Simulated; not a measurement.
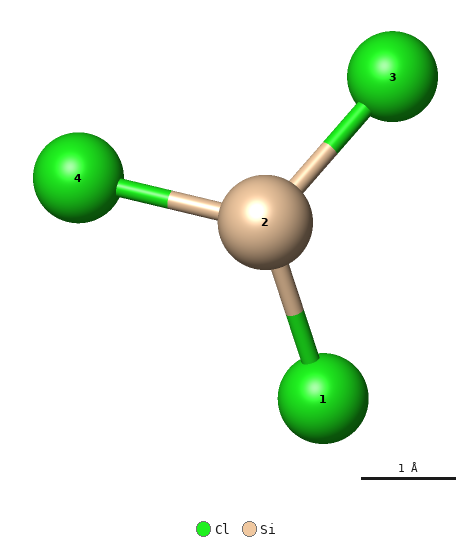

**Figure 1.** The structure as given in the input (ball-and-stick view, seen on its broad side; atoms are numbered from 1 in the order of the input).

**Frequency calculation, with input and output: SiCl3**

- system: SiCl3, multiplicity 2, SMILES Cl[Si](Cl)Cl
- method: HF/3-21G, UHF

The geometry was optimised with HF/3-21G. Figures and captions count atoms from 1; the log counts them from 0 in places.

**The input**
```yaml
crystal:
  periodic: [false, false, false]
  atoms:
    - symbol: Cl
      position_ang: [-1.611119, -0.626383, 1.086663]
    - symbol: Si
      position_ang: [0.124023, 0.416125, 0.332073]
    - symbol: Cl
      position_ang: [1.789464, -0.956019, 0.229735]
    - symbol: Cl
      position_ang: [-0.302368, 1.166177, -1.648471]
basis:
  gaussian:
    orbitals: 3-21G.json
phonons:
  temperatures: {t_min: 298.15, t_max: 298.15, t_step: 1}
total_charge: 0
hamiltonian:
  xc: hf
magnetization:
  spin_polarized: true
  initial_magnetization: 1
```

Launch command:
```bash
dft run job.yaml --threads 1 --pin off --max-ram 3480MiB --events-out events.jsonl --progress --plain --runs-dir runs
```

**Log**
```
Functional definition: HF
  name "HF"
  exchange = exact_x
  correlation = 0
639 factors; integrals over basis functions are off by at most 6.4e-5 eV
mean field evaluation 1: about -45152.0140 eV, gradient 1.4e1 eV
mean field evaluation 2: about -45152.0174 eV, gradient 1.4e1 eV
mean field evaluation 4: about -45153.9335 eV, gradient 1.4e0 eV
mean field evaluation 8: about -45153.9982 eV, gradient 1.6e-3 eV
mean field -45153.99848051 eV, -1659.3788376794 hartree, gradient 8.6e-5 eV, S^2 0.757518; 0 other end points of the search recorded, 0 dependent functions left out
the calculation of the forces begins
reference -45153.99848051 eV, -1659.3788376794 hartree; 33, 32 occupied and 19, 20 virtual orbitals, 639 factors
these checks for a lower state are left out or cut short: stability, starts, cluster_reference, orbital_swaps, neighbouring_geometries, increment
639 factors; integrals over basis functions are off by at most 6.4e-5 eV
mean field evaluation 16: about -45153.9985 eV, gradient 1.1e-4 eV
mean field -45153.99845060 eV, -1659.3788365802 hartree, gradient 1.8e-6 eV, S^2 0.757484; 0 other end points of the search recorded, 0 dependent functions left out
[... from here on the field's lines of each further geometry are left out, up to the last ...]
the calculation of the forces begins
reference -45153.99844375 eV, -1659.3788363285 hartree; 33, 32 occupied and 19, 20 virtual orbitals, 639 factors
these checks for a lower state are left out or cut short: stability, starts, cluster_reference, orbital_swaps, neighbouring_geometries, increment
639 factors; integrals over basis functions are off by at most 6.5e-5 eV
mean field -45153.99844366 eV, -1659.3788363252 hartree, gradient 1.8e-6 eV, S^2 0.757557; 0 other end points of the search recorded, 0 dependent functions left out
the calculation of the forces begins
reference -45153.99844366 eV, -1659.3788363252 hartree; 33, 32 occupied and 19, 20 virtual orbitals, 639 factors
Total energy: -45153.99848051 eV, -1659.3788376794 hartree
Atom 0 at    -1.611119    -0.626383     1.086663 Å, force    -0.000051     0.000207     0.000253 eV/Å
Atom 1 at     0.124023     0.416125     0.332073 Å, force    -0.000208    -0.000692    -0.000495 eV/Å
Atom 2 at     1.789464    -0.956019     0.229735 Å, force     0.000199     0.000187     0.000174 eV/Å
Atom 3 at    -0.302368     1.166177    -1.648471 Å, force     0.000060     0.000298     0.000067 eV/Å
Dipole moment:     0.114848     0.385364     0.307500 e Å
Vibrations: 154.56 154.56 216.55 417.16 529.38 529.38 cm⁻¹, zero-point energy 0.124083 eV
```

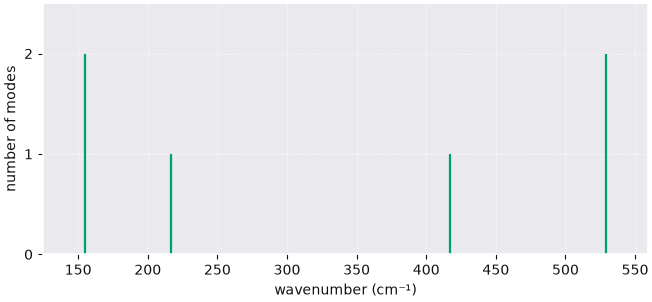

**Figure 2.** Harmonic vibrational wavenumbers from the force constants; neighbouring modes closer than 3 cm⁻¹ are counted in one stick. 6 modes from 155 to 529 cm⁻¹, none imaginary.

**Summary**

```json
{"quantity": "outcome", "value": "converged"}
{"quantity": "total energy", "value": "−1659.378838 hartree"}
{"quantity": "basis functions", "value": "52"}
{"quantity": "largest force", "value": "0.001 eV/Å"}
{"quantity": "⟨S²⟩", "value": "0.758"}
{"quantity": "zero-point energy", "value": "0.004560 hartree"}
{"quantity": "dipole moment", "value": "2.43 D"}
{"quantity": "wavenumbers, lowest and highest", "value": "155 and 529 cm⁻¹"}
{"quantity": "hardware", "value": "1 thread of Arm Neoverse V2, 24 GiB of memory available, shared host"}
{"quantity": "wall time", "value": "16 s"}
{"quantity": "peak memory", "value": "0.13 GiB"}
```
